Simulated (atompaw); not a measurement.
# Pseudopotential generation, with input and output: Ru

System: ruthenium (Ru, Z = 44), core [Kr], reference valence 4d7 5s1 5p0, valence charge 8.
Method: PAW (atompaw) potential, PBE, scalar-relativistic, made with atompaw 4.2.0.5.

**Input file**
```
Ru 44
GGA-PBE scalarrelativistic loggrid 1500 logderivrange -2 5 176
5 5 4 0 0 0
5 0 1
5 1 0
4 2 7
0 0 0
c
c
c
c
v
c
c
c
v
c
v
2
2.95 2.50 2.25 1.75
y
5
n
y
0.45
n
y
0.7
n
modrrkj vanderbiltortho gaussian
3 -0.5 troulliermartins
2.95
2.95
2.95
2.60
1.45
2.95
```

The lines that ask for output files, and the closing END, are left off the end of the input.

Run as:
```bash
atompaw < Ru.input > Ru.log
```

**Log**
```
 Completed calculations for Ru (AE)

 Exchange-correlation type: GGA, Perdew-Burke-Ernzerhof

 Radial integration grid is logarithmic
 r0 =   1.9588811E-04 h =   8.6190767E-03   n =      1500 rmax =   8.0000000E+01

 Scalar relativistic calculation

 AEatom converged in  33 iterations
   nz     =  44.00
   delta  =       3.395906405016E-16

 All Electron Orbital energies:
  n  l      occupancy      energy
  1  0      2.0000000E+00 -1.6123846E+03
  2  0      2.0000000E+00 -2.3182676E+02
  3  0      2.0000000E+00 -4.0824496E+01
  4  0      2.0000000E+00 -5.6131854E+00
  5  0      1.0000000E+00 -3.1161429E-01
  2  1      6.0000000E+00 -2.0762284E+02
  3  1      6.0000000E+00 -3.2870354E+01
  4  1      6.0000000E+00 -3.4115266E+00
  5  1      0.0000000E+00 -6.7046699E-02
  3  2      1.0000000E+01 -2.0073690E+01
  4  2      7.0000000E+00 -3.8236861E-01

 Total energy
   Total                    :    -9061.50527486226565

 ---
 Completed calculations for Ru (SC)

 Exchange-correlation type: GGA, Perdew-Burke-Ernzerhof

 Radial integration grid is logarithmic
 r0 =   1.9588811E-04 h =   8.6190767E-03   n =      1500 rmax =   8.0000000E+01

 Scalar relativistic calculation

 SCatom converged in   2 iterations
   nz     =  44.00
   delta  =       3.183748047338E-17

 Valence Electron Orbital energies:
  n  l      occupancy      energy
   5  0      1.0000000E+00 -3.1161429E-01
   5  1      0.0000000E+00 -6.7046699E-02
   4  2      7.0000000E+00 -3.8236861E-01

 Total energy
   Total                    :    -9061.50527486520696
   Valence                  :     -289.13887578381610

 PAW parameters:
       lmax =            2
         rc =    2.9727155974137784
        irc =         1118
   rc_shape =    2.5019788177946132
    rc_vloc =    2.2561154199941011
    rc_core =    1.7571033207280604
   Vloc: Norm-conserving Troullier-Martins with l= 3;e=  -5.0000E-01
   Projector type: modified RKKJ projectors + Vanderbilt ortho.
   Gaussian compensation charge shape with gausstol =   1.0000E-04

 Number of basis functions     6
 No.   n  nodes  l      Energy         Cp coeff         Occ
  1    5    4    0   -0.3116143E+00 -0.7176504E+01  0.1000000E+01
  2  999    5    0    0.5000000E+01 -0.2436608E+00  0.0000000E+00
  3    5    3    1   -0.6704670E-01 -0.9579508E+01  0.0000000E+00
  4  999    4    1    0.4500000E+00  0.2850039E+02  0.0000000E+00
  5    4    1    2   -0.3823686E+00  0.1173263E+02  0.7000000E+01
  6  999    2    2    0.7000000E+00 -0.2019429E+01  0.0000000E+00

 Eigenvalues of overlap operator (in the basis of projectors):
    1       -9.07681681E+00
    2       -6.88217017E+00
    3        5.65016059E-02
    4        5.63288035E+00
    5        3.75495307E+04
    6        9.53397255E+04

The overlap operator has at least one negative eigenvalue!
It might be not positive definite...
Program is stopping.
This probably means that your projectors are too similar
or that your PAW basis is incomplete.
Advice: try to change your input parameters (f.i. : reference energies).
```

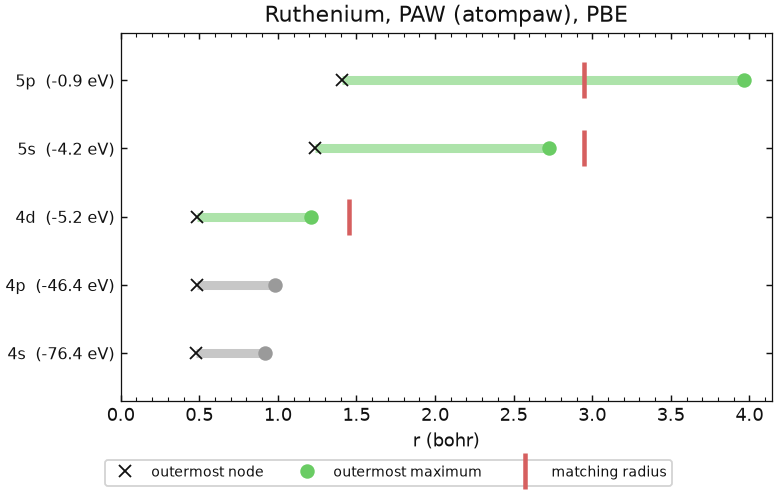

Fig. 1: Outer shells of the all-electron reference atom: each bar runs from the outermost node (or the nucleus) to the outermost maximum of u(r); the tick is the radius chosen for the pseudo-wave. Shells without a tick have no pseudo-wave of their own. Levels, nodes and maxima are from ld1.x, scalar-relativistic.

- Radii against the shells: 4d: 1.45 bohr, outside the maximum; 5s: 2.95 bohr, outside the maximum; 5p: 2.95 bohr, between node and maximum.

**Outcome**

| quantity | value |
| --- | --- |
| outcome | ended with an error |
| hardware | 1 CPU thread, shared host |
| wall time | 6.9 s |

**What went wrong**

The generator stopped with the message “atompaw: The overlap operator has at least one negative eigenvalue!”. In words: the overlap operator built from these waves and projectors is not positive definite.
